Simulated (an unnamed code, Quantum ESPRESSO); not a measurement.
# Complex bands of CsCl, caesium chloride type, lattice constant set to 4.137 Å, part 2 of 4

Wanted: the complex band structure of CsCl, caesium chloride type, lattice constant set to 4.137 Å, as for a tunnel barrier.

Quantum ESPRESSO 7.5; plane-wave DFT, LDA, GBRV ultrasoft pseudopotentials; cross-check by the unnamed code with PAW datasets.

So far. Step 2 (SCF with pw.x): The run needed 7 iterations to bring the estimated error under 1e-09 Ry.

The structure was built from a prototype and need not be the compound's stable phase.

## Step 3: Complex band structure

Level of this step: complex band structure by pwcond; plane-wave DFT, LDA, GBRV ultrasoft pseudopotentials (Quantum ESPRESSO).

ikind = 0 solves one period of the crystal for all kz, real and complex, at each energy and k across. ewind and epsproj trim the two-dimensional plane-wave basis; nz1 sets the subslabs.

File cbs.in:

```
&inputcond
  outdir = './out'
  prefixl = 'scf'
  band_file = 'cbs'
  ikind = 0
  ewind = 4.0
  epsproj = 1e-05
  nz1 = 7
  energy0 = 7.44
  denergy = -0.24
/
4
  0.00000000 0.00000000 1.00000000
  0.50000000 0.00000000 1.00000000
  0.50000000 0.50000000 1.00000000
  0.25000000 0.00000000 1.00000000
40
```

Started as:

```console
> OMP_NUM_THREADS=1 mpirun -n 2 pwcond.x -in cbs.in > cbs.out
```

What it wrote:

```text
[banner, memory and clock lines left out]
Program PWCOND v.7.5 starts

          URL

     ./out/scf.save/

     IMPORTANT: XC functional enforced from input :
     Exchange-correlation= PZ
                           (   1   1   0   0   0   0   0)
     Any further DFT definition will be discarded
     Please, verify this is what you really want

     Check: negative core charge=   -0.000001

     negative rho (up, down):  1.461E-02 0.000E+00
     Reading collected, re-writing distributed wavefunctions

===== INPUT FILE containing the left lead =====

     GEOMETRY:

     lattice parameter (alat)  =       7.8178  a.u.
     the volume                =     477.8077 (a.u.)^3
     the cross section         =      61.1179 (a.u.)^2
     l of the unit cell        =       1.0000 (alat)
     number of atoms/cell      =            2
     number of atomic types    =            2

     crystal axes: (cart. coord. in units of alat)
               a(1) = (  1.0000  0.0000  0.0000 )
               a(2) = (  0.0000  1.0000  0.0000 )
               a(3) = (  0.0000  0.0000  1.0000 )

   Cartesian axes

     site n.     atom                  positions (alat units)
          1        Cs     tau(  1)=(  0.0000  0.0000  1.0000  )
          2        Cl     tau(  2)=(  0.5000  0.5000  0.5000  )

     nr1s                      =           32
     nr2s                      =           32
     nr3s                      =           32
     nr1sx                     =           32
     nr2sx                     =           32
     nr3sx                     =           32
     nr1                       =           36
     nr2                       =           36
     nr3                       =           36
     nr1x                      =           36
     nr2x                      =           36
     nr3x                      =           36

 _______________________________
  Radii of nonlocal spheres:

     type       ibeta     ang. mom.          radius (alat units)
       Cs         1         0                    0.2963
       Cs         2         0                    0.2963
       Cs         3         1                    0.2963
       Cs         4         1                    0.2963
       Cs         5         2                    0.2963
       Cs         6         2                    0.2963
       Cl         1         0                    0.1670
       Cl         2         0                    0.1670
       Cl         3         1                    0.1670
       Cl         4         1                    0.1670
       Cl         5         2                    0.1670
       Cl         6         2                    0.1670
----- General information -----

----- Complex band structure calculation -----

     nrx                       =           32
     nry                       =           32
     nz1                       =            7

     energy0               =         7.4E+00
     denergy               =        -2.4E-01
     nenergy               =         40
     ecut2d                =         4.0E+01
     ewind                 =         4.0E+00
     epsproj               =         1.0E-05

     number of k_|| points=    4
                       cryst. coord.
        k(    1) = (   0.0000000   0.0000000), wk =   0.2500000
        k(    2) = (   0.5000000   0.0000000), wk =   0.2500000
        k(    3) = (   0.5000000   0.5000000), wk =   0.2500000
        k(    4) = (   0.2500000   0.0000000), wk =   0.2500000
----- Information about left lead -----

     nocros                   =           18
     noins                    =           18
     norb                     =           54
     norbf                    =           54
     nrz                      =           32

      iorb      type   ibeta   ang. mom.   m       position (alat)
        1        1       1        0        1   taunew(   1)=(  0.0000  0.0000  0.0000)
        2        1       2        0        1   taunew(   2)=(  0.0000  0.0000  0.0000)
        3        1       3        1        1   taunew(   3)=(  0.0000  0.0000  0.0000)
        4        1       3        1        2   taunew(   4)=(  0.0000  0.0000  0.0000)
        5        1       3        1        3   taunew(   5)=(  0.0000  0.0000  0.0000)
        6        1       4        1        1   taunew(   6)=(  0.0000  0.0000  0.0000)
        7        1       4        1        2   taunew(   7)=(  0.0000  0.0000  0.0000)
        8        1       4        1        3   taunew(   8)=(  0.0000  0.0000  0.0000)
        9        1       5        2        1   taunew(   9)=(  0.0000  0.0000  0.0000)
       10        1       5        2        2   taunew(  10)=(  0.0000  0.0000  0.0000)
       11        1       5        2        3   taunew(  11)=(  0.0000  0.0000  0.0000)
       12        1       5        2        4   taunew(  12)=(  0.0000  0.0000  0.0000)
       13        1       5        2        5   taunew(  13)=(  0.0000  0.0000  0.0000)
       14        1       6        2        1   taunew(  14)=(  0.0000  0.0000  0.0000)
       15        1       6        2        2   taunew(  15)=(  0.0000  0.0000  0.0000)
       16        1       6        2        3   taunew(  16)=(  0.0000  0.0000  0.0000)
       17        1       6        2        4   taunew(  17)=(  0.0000  0.0000  0.0000)
       18        1       6        2        5   taunew(  18)=(  0.0000  0.0000  0.0000)
       19        2       1        0        1   taunew(  19)=(  0.5000  0.5000  0.5000)
       20        2       2        0        1   taunew(  20)=(  0.5000  0.5000  0.5000)
       21        2       3        1        1   taunew(  21)=(  0.5000  0.5000  0.5000)
       22        2       3        1        2   taunew(  22)=(  0.5000  0.5000  0.5000)
       23        2       3        1        3   taunew(  23)=(  0.5000  0.5000  0.5000)
       24        2       4        1        1   taunew(  24)=(  0.5000  0.5000  0.5000)
       25        2       4        1        2   taunew(  25)=(  0.5000  0.5000  0.5000)
       26        2       4        1        3   taunew(  26)=(  0.5000  0.5000  0.5000)
       27        2       5        2        1   taunew(  27)=(  0.5000  0.5000  0.5000)
       28        2       5        2        2   taunew(  28)=(  0.5000  0.5000  0.5000)
       29        2       5        2        3   taunew(  29)=(  0.5000  0.5000  0.5000)
       30        2       5        2        4   taunew(  30)=(  0.5000  0.5000  0.5000)
       31        2       5        2        5   taunew(  31)=(  0.5000  0.5000  0.5000)
       32        2       6        2        1   taunew(  32)=(  0.5000  0.5000  0.5000)
       33        2       6        2        2   taunew(  33)=(  0.5000  0.5000  0.5000)
       34        2       6        2        3   taunew(  34)=(  0.5000  0.5000  0.5000)
       35        2       6        2        4   taunew(  35)=(  0.5000  0.5000  0.5000)
       36        2       6        2        5   taunew(  36)=(  0.5000  0.5000  0.5000)
       37        1       1        0        1   taunew(  37)=(  0.0000  0.0000  1.0000)
       38        1       2        0        1   taunew(  38)=(  0.0000  0.0000  1.0000)
       39        1       3        1        1   taunew(  39)=(  0.0000  0.0000  1.0000)
       40        1       3        1        2   taunew(  40)=(  0.0000  0.0000  1.0000)
       41        1       3        1        3   taunew(  41)=(  0.0000  0.0000  1.0000)
       42        1       4        1        1   taunew(  42)=(  0.0000  0.0000  1.0000)
       43        1       4        1        2   taunew(  43)=(  0.0000  0.0000  1.0000)
       44        1       4        1        3   taunew(  44)=(  0.0000  0.0000  1.0000)
       45        1       5        2        1   taunew(  45)=(  0.0000  0.0000  1.0000)
       46        1       5        2        2   taunew(  46)=(  0.0000  0.0000  1.0000)
       47        1       5        2        3   taunew(  47)=(  0.0000  0.0000  1.0000)
       48        1       5        2        4   taunew(  48)=(  0.0000  0.0000  1.0000)
       49        1       5        2        5   taunew(  49)=(  0.0000  0.0000  1.0000)
       50        1       6        2        1   taunew(  50)=(  0.0000  0.0000  1.0000)
       51        1       6        2        2   taunew(  51)=(  0.0000  0.0000  1.0000)
       52        1       6        2        3   taunew(  52)=(  0.0000  0.0000  1.0000)
       53        1       6        2        4   taunew(  53)=(  0.0000  0.0000  1.0000)
       54        1       6        2        5   taunew(  54)=(  0.0000  0.0000  1.0000)
    k slab    z(k)  z(k+1)     crossing(iorb=1,norb)
    1   0.0000 0.0312 0.0312   111111111111111111000000000000000000000000000000000000
    2   0.0312 0.0625 0.0312   111111111111111111000000000000000000000000000000000000
    3   0.0625 0.0938 0.0312   111111111111111111000000000000000000000000000000000000
    4   0.0938 0.1250 0.0312   111111111111111111000000000000000000000000000000000000
    5   0.1250 0.1562 0.0312   111111111111111111000000000000000000000000000000000000
    6   0.1562 0.1875 0.0312   111111111111111111000000000000000000000000000000000000
    7   0.1875 0.2188 0.0312   111111111111111111000000000000000000000000000000000000
    8   0.2188 0.2500 0.0312   111111111111111111000000000000000000000000000000000000
    9   0.2500 0.2812 0.0312   111111111111111111000000000000000000000000000000000000
   10   0.2812 0.3125 0.0312   111111111111111111000000000000000000000000000000000000
   11   0.3125 0.3438 0.0312   000000000000000000111111111111111111000000000000000000
   12   0.3438 0.3750 0.0312   000000000000000000111111111111111111000000000000000000
   13   0.3750 0.4062 0.0312   000000000000000000111111111111111111000000000000000000
   14   0.4062 0.4375 0.0312   000000000000000000111111111111111111000000000000000000
   15   0.4375 0.4688 0.0312   000000000000000000111111111111111111000000000000000000
   16   0.4688 0.5000 0.0312   000000000000000000111111111111111111000000000000000000
   17   0.5000 0.5312 0.0312   000000000000000000111111111111111111000000000000000000
   18   0.5312 0.5625 0.0312   000000000000000000111111111111111111000000000000000000
   19   0.5625 0.5938 0.0312   000000000000000000111111111111111111000000000000000000
   20   0.5938 0.6250 0.0312   000000000000000000111111111111111111000000000000000000
   21   0.6250 0.6562 0.0312   000000000000000000111111111111111111000000000000000000
   22   0.6562 0.6875 0.0312   000000000000000000111111111111111111000000000000000000
   23   0.6875 0.7188 0.0312   000000000000000000000000000000000000111111111111111111
   24   0.7188 0.7500 0.0312   000000000000000000000000000000000000111111111111111111
   25   0.7500 0.7812 0.0312   000000000000000000000000000000000000111111111111111111
   26   0.7812 0.8125 0.0312   000000000000000000000000000000000000111111111111111111
   27   0.8125 0.8438 0.0312   000000000000000000000000000000000000111111111111111111
   28   0.8438 0.8750 0.0312   000000000000000000000000000000000000111111111111111111
   29   0.8750 0.9062 0.0312   000000000000000000000000000000000000111111111111111111
   30   0.9062 0.9375 0.0312   000000000000000000000000000000000000111111111111111111
   31   0.9375 0.9688 0.0312   000000000000000000000000000000000000111111111111111111
   32   0.9688 1.0000 0.0312   000000000000000000000000000000000000111111111111111111
 ngper, shell number =          193          29
 ngper, n2d =          193         111
---  E-Ef =    7.4400000  k =    0.0000000   0.0000000
---  ie =          1  ik =          1
 Nchannels of the left tip =            1
 Right moving states:
   k1(2pi/a)   k2(2pi/a)   E-Ef (eV)
   0.3343010   0.0000000   7.4400000
 Left moving states:
   k1(2pi/a)   k2(2pi/a)   E-Ef (eV)
  -0.3343010   0.0000000   7.4400000

---  E-Ef =    7.2000000  k =    0.0000000   0.0000000
---  ie =          2  ik =          1
 Nchannels of the left tip =            2
 Right moving states:
   k1(2pi/a)   k2(2pi/a)   E-Ef (eV)
   0.3115733   0.0000000   7.2000000
   0.4415265   0.0000000   7.2000000
 Left moving states:
   k1(2pi/a)   k2(2pi/a)   E-Ef (eV)
  -0.3115733   0.0000000   7.2000000
  -0.4415265   0.0000000   7.2000000
[... further energies and points left out ...]
---  E-Ef =   -1.6800000  k =    0.2500000   0.0000000
---  ie =         39  ik =          4
 Nchannels of the left tip =            0
 Right moving states:
   k1(2pi/a)   k2(2pi/a)   E-Ef (eV)
 Left moving states:
   k1(2pi/a)   k2(2pi/a)   E-Ef (eV)

---  E-Ef =   -1.9200000  k =    0.2500000   0.0000000
---  ie =         40  ik =          4
 Nchannels of the left tip =            0
 Right moving states:
   k1(2pi/a)   k2(2pi/a)   E-Ef (eV)
 Left moving states:
   k1(2pi/a)   k2(2pi/a)   E-Ef (eV)

Note: The following floating-point exceptions are signalling: IEEE_UNDERFLOW_FLAG IEEE_DENORMAL
Note: The following floating-point exceptions are signalling: IEEE_UNDERFLOW_FLAG IEEE_DENORMAL
```

This step gave:

* peak of the smallest κ at the zone centre: 0.351 Å⁻¹
* energy of the peak at the zone centre: 2.16 eV
* peak of the smallest κ at (1/2, 0): 0.587 Å⁻¹
* peak of the smallest κ at (1/2, 1/2): 0.398 Å⁻¹
* peak of the smallest κ at (1/4, 0): 0.496 Å⁻¹

K across = (0, 0) in the cell's reciprocal vectors; values within 0.0025 1/Å of each other count once, columns are sorted by size at each energy, a dash where no further value was kept. Im kz of the slowest decaying states against energy, zero at the highest filled level of the SCF mesh:

| energy (eV) | decay 1 (Å⁻¹) | decay 2 (Å⁻¹) | decay 3 (Å⁻¹) |
| --- | --- | --- | --- |
| -1.92 | 0.388 | 0.588 | 0.746 |
| -1.44 | 0.224 | 0.586 | 0.691 |
| -0.72 | 0.529 | 0.576 | 1.31 |
| -0.24 | 0.054 | 0.565 | 1.26 |
| 0.00 | 0.024 | 0.035 | 0.558 |
| 0.24 | 0.178 | 0.453 | 0.551 |
| 0.72 | 0.276 | 0.534 | 0.718 |
| 1.44 | 0.336 | 0.503 | 0.954 |
| 1.92 | 0.349 | 0.479 | 0.959 |
| 2.40 | 0.349 | 0.45 | 0.916 |
| 3.12 | 0.323 | 0.399 | 0.794 |
| 3.60 | 0.288 | 0.357 | 0.698 |
| 4.08 | 0.234 | 0.304 | 0.585 |
| 4.80 | 0.181 | 0.343 | 0.861 |
| 5.28 | 0.83 | 1.22 | 1.24 |
| 5.76 | 0.796 | 1.17 | 1.18 |
| 6.24 | 0.072 | 0.758 | 1.11 |
| 6.96 | 0.227 | 0.691 | 1.00 |
| 7.44 | 0.104 | 0.233 | 0.638 |

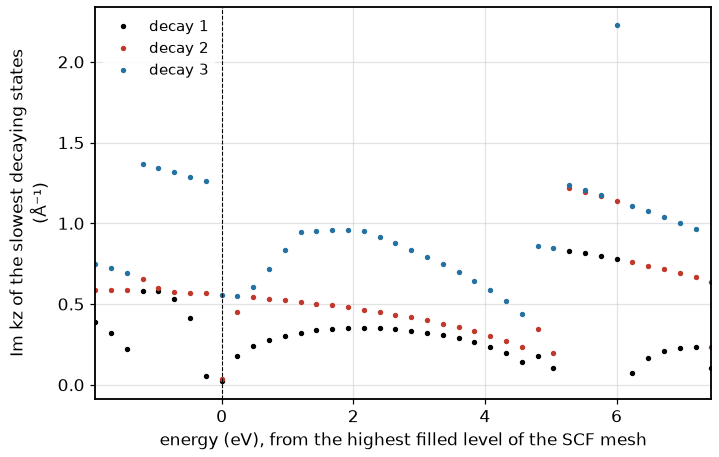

Im kz of the slowest decaying states against energy.

K across = (0, 0) in the cell's reciprocal vectors. Re kz of states that move upwards against energy, zero at the highest filled level of the SCF mesh:

| energy (eV) | channel 1 (Å⁻¹) | channel 2 (Å⁻¹) | channel 3 (Å⁻¹) |
| --- | --- | --- | --- |
| -1.92 | - | - | - |
| -1.44 | - | - | - |
| -0.72 | -0.393 | - | - |
| -0.24 | -0.195 | - | - |
| 0.00 | - | - | - |
| 0.24 | - | - | - |
| 0.72 | - | - | - |
| 1.44 | - | - | - |
| 1.92 | - | - | - |
| 2.40 | - | - | - |
| 3.12 | - | - | - |
| 3.60 | - | - | - |
| 4.08 | - | - | - |
| 4.80 | 0.0154 | - | - |
| 5.28 | 0.110 | 0.209 | 0.216 |
| 5.76 | 0.244 | 0.323 | 0.477 |
| 6.24 | 0.331 | 0.422 | - |
| 6.96 | 0.439 | 0.588 | - |
| 7.44 | 0.508 | - | - |

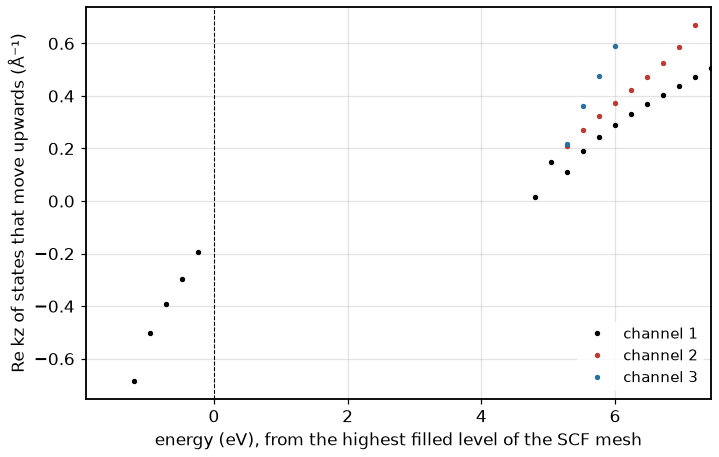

Re kz of states that move upwards, plotted against energy.

K across = (1/2, 0) in the cell's reciprocal vectors; values within 0.0025 1/Å of each other count once, columns are sorted by size at each energy, a dash where no further value was kept. Table of Im kz of the slowest decaying states by energy, zero at the highest filled level of the SCF mesh:

| energy (eV) | decay 1 (Å⁻¹) | decay 2 (Å⁻¹) | decay 3 (Å⁻¹) |
| --- | --- | --- | --- |
| -1.92 | 0.343 | 0.756 | 1.00 |
| -1.20 | 0.658 | 0.845 | 0.945 |
| -0.48 | 0.304 | 0.454 | 0.507 |
| 0.00 | 0.258 | 0.356 | 0.642 |
| 0.24 | 0.425 | 0.441 | 0.492 |
| 0.96 | 0.539 | 0.543 | 0.678 |
| 1.68 | 0.578 | 0.582 | 0.636 |
| 2.40 | 0.584 | 0.587 | 0.626 |
| 3.12 | 0.531 | 0.563 | 0.574 |
| 3.84 | 0.472 | 0.504 | 0.512 |
| 4.56 | 0.404 | 0.409 | 0.426 |
| 5.28 | 0.265 | 0.269 | 0.317 |
| 6.00 | 0.168 | 0.465 | 0.524 |
| 6.72 | 0.155 | 0.407 | 0.41 |
| 7.44 | 0.222 | 0.238 | 0.261 |

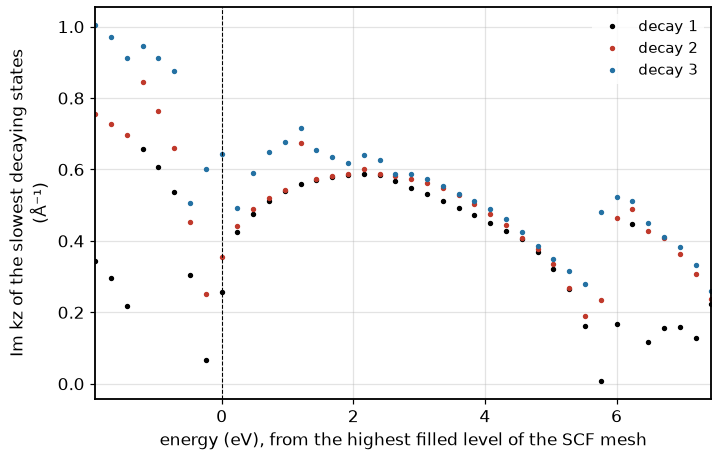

Im kz of the slowest decaying states against energy.

K across = (1/2, 1/2) in the cell's reciprocal vectors; values within 0.0025 1/Å of each other count once, columns are sorted by size at each energy, a dash where no further value was kept. Table of Im kz of the slowest decaying states by energy, zero at the highest filled level of the SCF mesh:

| energy (eV) | decay 1 (Å⁻¹) | decay 2 (Å⁻¹) | decay 3 (Å⁻¹) |
| --- | --- | --- | --- |
| -1.92 | 0.433 | 0.45 | 0.561 |
| -1.44 | 0.282 | 0.308 | 0.563 |
| -0.72 | 0.559 | 1.53 | 2.02 |
| -0.24 | 0.247 | 0.552 | 1.49 |
| 0.00 | 0.103 | 0.351 | 0.548 |
| 0.24 | 0.213 | 0.419 | 0.542 |
| 0.72 | 0.31 | 0.511 | 0.529 |
| 1.44 | 0.373 | 0.504 | 0.598 |
| 1.92 | 0.392 | 0.483 | 0.64 |
| 2.40 | 0.398 | 0.459 | 0.674 |
| 3.12 | 0.388 | 0.414 | 0.72 |
| 3.60 | 0.37 | 0.379 | 0.755 |
| 4.08 | 0.336 | 0.343 | 0.839 |
| 4.80 | 0.252 | 0.277 | 0.804 |
| 5.28 | 0.168 | 0.204 | 0.764 |
| 5.76 | 0.01 | 0.717 | 1.47 |
| 6.24 | 0.662 | 1.42 | 1.49 |
| 6.96 | 0.553 | 1.35 | 1.41 |
| 7.44 | 0.441 | 1.29 | 1.35 |

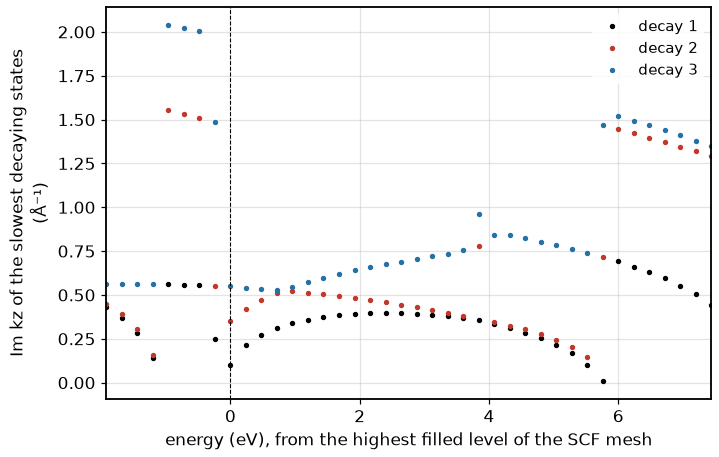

Im kz of the slowest decaying states, plotted against energy.

K across = (1/4, 0) in the cell's reciprocal vectors; values within 0.0025 1/Å of each other count once, columns are sorted by size at each energy, a dash where no further value was kept. The Im kz of the slowest decaying states by energy, zero at the highest filled level of the SCF mesh:

| energy (eV) | decay 1 (Å⁻¹) | decay 2 (Å⁻¹) | decay 3 (Å⁻¹) |
| --- | --- | --- | --- |
| -0.96 | 0.392 | 0.399 | 0.772 |
| 0.00 | 0.231 | 0.496 | 0.655 |
| 0.96 | 0.458 | 0.691 | 0.715 |
| 1.92 | 0.496 | 0.601 | 0.735 |
| 2.88 | 0.471 | 0.543 | 0.717 |
| 4.08 | 0.372 | 0.487 | 0.647 |
| 5.04 | 0.235 | 0.409 | 0.549 |
| 6.00 | 0.095 | 0.35 | 0.4 |
| 6.96 | 0.286 | 0.343 | 0.5 |

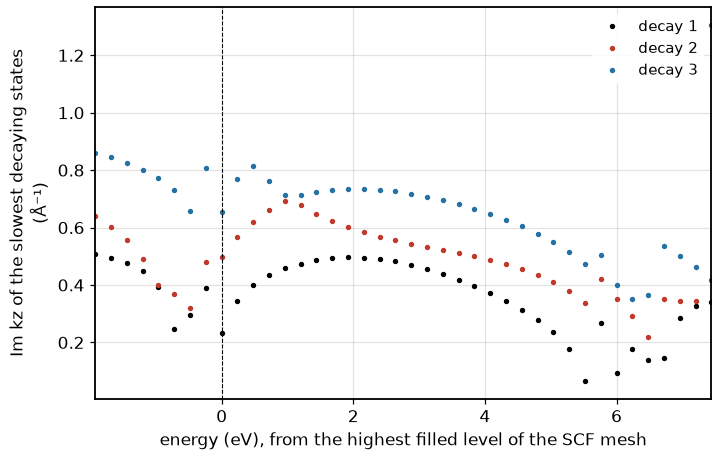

Im kz of the slowest decaying states, plotted against energy.

(Part 2 of 4 ends here.)

[Logs are printed without paths, hosts, clocks, repeated set-up lines and the standing remarks that a program may print on its own settings, such as how far it seeks lower states.]

[Hosts, paths, dates, database ids (printed as entryN), source tags and the programs' standing remarks are cut or masked in the printed files.]

[Maps of the electrostatic potential energy from the unnamed code leave out the sawtooth potential of an applied field or a dipole correction, so their vacuum need not be flat; planar profiles and work functions include it.]
